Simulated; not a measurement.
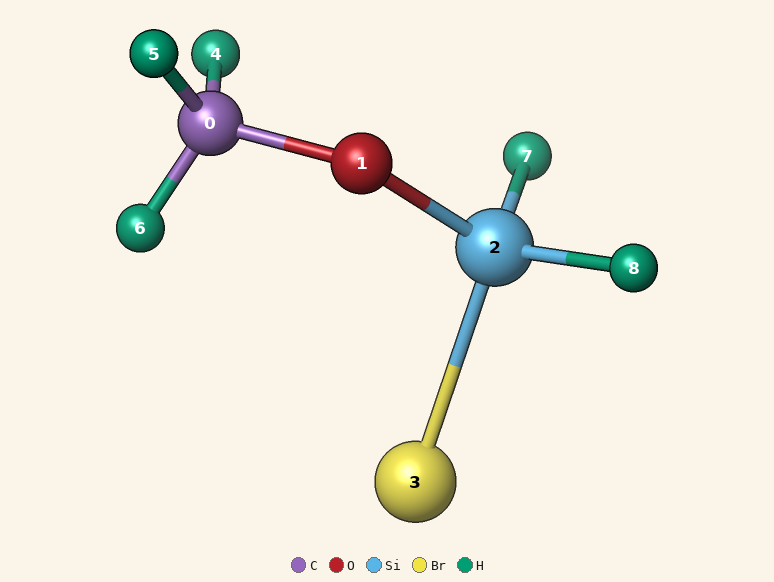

Starting geometry of the run. Atoms are numbered from 0, in the order of the input.

The calculation was set up as follows.

```yaml
crystal:
  periodic: [false, false, false]
  atoms:
    - {symbol: C, position_ang: [-0.527846, 0.458090, -1.194410]}
    - {symbol: O, position_ang: [0.125762, -0.612474, -0.544523]}
    - {symbol: Si, position_ang: [0.446334, -0.663989, 1.048643]}
    - {symbol: Br, position_ang: [1.802358, 0.997076, 1.645353]}
    - {symbol: H, position_ang: [-1.474299, 0.707111, -0.702178]}
    - {symbol: H, position_ang: [-0.735893, 0.152000, -2.219951]}
    - {symbol: H, position_ang: [0.106835, 1.348785, -1.211159]}
    - {symbol: H, position_ang: [-0.785545, -0.488768, 1.854819]}
    - {symbol: H, position_ang: [1.130795, -1.944132, 1.306306]}
basis:
  gaussian: {orbitals: "6-31G*"}
hamiltonian: {xc: {name: revPBE}, dispersion: d3bjatm}
md: {timestep: 1 fs, n_steps: 50, ensemble: nvt_langevin, temperature: 1500, initial_velocities: maxwell_boltzmann, friction: 0.01, seed: 140}
```

Command:

```sh
dft run in.yaml --threads 4 --pin off --events-out ev --progress --plain --max-ram 10444MiB
```

What the program printed (its end):

```
mean field -81072.79296851 eV, -2979.3701884798 hartree, gradient 1.7e-5 eV, S^2 0.000000; 1 other end points of the search recorded, 0 dependent functions left out
the calculation of the forces begins
reference -81072.79300757 eV, -2979.3701899154 hartree; 34, 34 occupied and 60, 60 virtual orbitals, 1086 factors
md step    50: t =    50.00 fs  T =  1084.2 K  F+E_penalty+E_count = -81073.26702079 eV  E_kin = 1.261247 eV  (28 SCF iters, 3 dispersion substeps)
Total energy: -81073.26705986 eV, -2979.3876110157 hartree
Atom 0 at    -0.795701     0.217332    -0.863189 Å, force     0.469691    -1.707259    -1.265281 eV/Å
Atom 1 at     0.437552    -0.650692    -0.663624 Å, force    -1.034618    -0.445613     2.006599 eV/Å
Atom 2 at     0.614754    -0.867681     0.975117 Å, force     3.528300     0.723651     0.684898 eV/Å
Atom 3 at     1.837075     1.076964     1.661955 Å, force    -0.496227    -0.662201    -0.157208 eV/Å
Atom 4 at    -1.664126     0.266488    -0.098303 Å, force     1.699463     0.055602    -0.420558 eV/Å
Atom 5 at    -1.118348    -0.475920    -1.672048 Å, force    -0.949111     1.549019    -0.429636 eV/Å
Atom 6 at    -0.254685     1.135913    -1.139666 Å, force    -1.243468     0.420411    -0.155150 eV/Å
Atom 7 at    -0.506772    -0.681369     1.906469 Å, force    -0.648393    -0.502176    -0.022743 eV/Å
Atom 8 at     1.733291    -1.951160     1.257543 Å, force    -1.325636     0.568566    -0.240921 eV/Å
Dipole moment:    -0.715755    -0.352969    -0.221292 e Å
```

Self-consistency was reached.

Time and hardware: the calculation behind this (9 atoms in its input) took 37 s of wall time on 4 threads of Intel Xeon Platinum 8488C. The host was shared, so the time is rough. The program was a development build.
